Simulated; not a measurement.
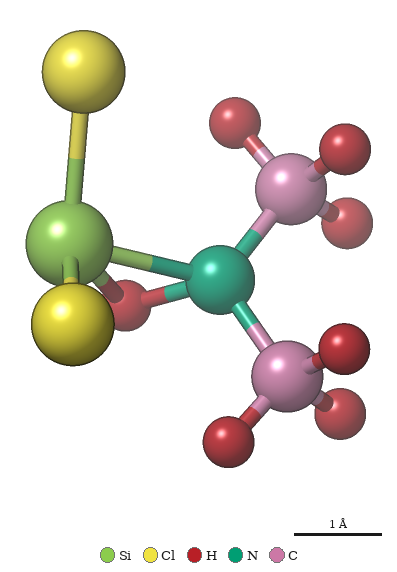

This is the input geometry for a constrained relaxation of C2H7Cl2NSi. The picture is a ball-and-stick view, seen at a tilt.

The reaction that was planned forms Si1–H4, Si1–N5 and breaks H4–N5 (atoms numbered from 1 in input order).

All numbers below come from an electronic-structure code, RKS PBE0-D4/def2-SVP.

The input:
```yaml
crystal:
  periodic: [false, false, false]
  atoms:
    - {symbol: Si, position_ang: [-1.014100, -1.553000, -0.549700]}
    - {symbol: Cl, position_ang: [0.513200, -2.918500, -0.397700]}
    - {symbol: Cl, position_ang: [-1.063600, -1.135700, -2.560900]}
    - {symbol: H, position_ang: [-1.406800, -0.393900, 0.643200]}
    - {symbol: N, position_ang: [-0.241100, 0.053400, 0.204600]}
    - {symbol: C, position_ang: [0.855600, -0.039700, 1.144600]}
    - {symbol: C, position_ang: [-0.259900, 1.307100, -0.518600]}
    - {symbol: H, position_ang: [1.814400, -0.047300, 0.621400]}
    - {symbol: H, position_ang: [0.844900, 0.802700, 1.841300]}
    - {symbol: H, position_ang: [0.761800, -0.967500, 1.704500]}
    - {symbol: H, position_ang: [-1.123100, 1.319700, -1.180200]}
    - {symbol: H, position_ang: [0.643000, 1.419400, -1.124000]}
    - {symbol: H, position_ang: [-0.324200, 2.153400, 0.171500]}
basis:
  gaussian: {orbitals: def2-SVP}
hamiltonian: {xc: pbe0, dispersion: d4}
relax: {f_tol: 0.04, max_steps: 150, escape_saddle: false, constraints: [{distance: [0, 3]}, {distance: [0, 4]}, {distance: [3, 4]}]}
```

Command:
```bash
dft run in.yaml --threads 2 --pin off --events-out ev --progress --plain --max-ram 31744MiB --backend cpu
```

**Where does the constrained relaxation end?**

The atom that moves furthest after the best rigid fit is H12 (0.076 Å). By element the largest moves are H 0.076 Å, Cl 0.065 Å, N 0.041 Å, Si 0.037 Å, C 0.025 Å. Some distances before and after: Si1–Cl2 2.054 → 2.121 Å, C6–H10 1.088 → 1.099 Å, N5–C6 1.447 → 1.453 Å. Bond angles that change, for instance: H4–N5–C6 115.5° → 112.6°, H4–N5–C7 116.5° → 113.7°, Cl2–Si1–N5 103.1° → 100.3°. After 2 geometry steps the energy has fallen by 0.109 eV. Largest force component left free by the constraints: 1 eV/Å at the start, 0.036 eV/Å at the end. The run took of the order of 27 core-seconds on a shared host.

History of the run:

```json
{"step": "0", "E − E(0), eV": "0.0000", "largest force component, eV/Å": "1.0173"}
{"step": "1", "E − E(0), eV": "-0.1054", "largest force component, eV/Å": "0.1335"}
{"step": "2", "E − E(0), eV": "-0.1092", "largest force component, eV/Å": "0.0357"}
```

The structure at the end:

```xyz
13

Si   -1.0424   -1.5550   -0.5257
Cl    0.5751   -2.9195   -0.3763
Cl   -1.0549   -1.0885   -2.5944
H    -1.3797   -0.3602    0.6488
N    -0.2117    0.0458    0.1775
C     0.8526   -0.0588    1.1606
C    -0.2780    1.3097   -0.5347
H     1.8276   -0.0966    0.6490
H     0.8390    0.8028    1.8472
H     0.7436   -0.9869    1.7384
H    -1.1718    1.3381   -1.1724
H     0.6033    1.4129   -1.1884
H    -0.3027    2.1563    0.1703
```

After the run, drawn alike:

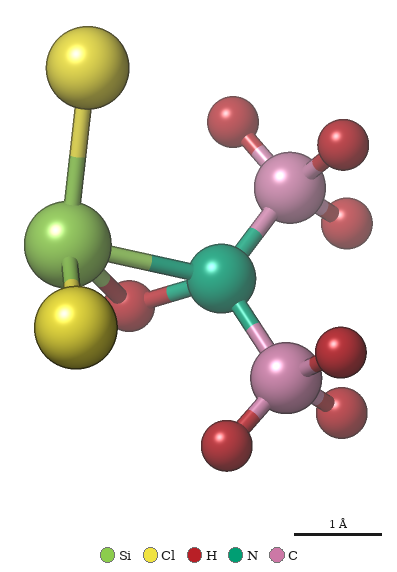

Hardware: 2 threads of AMD EPYC 7R13. The machine was shared with other jobs. The program was a development build.
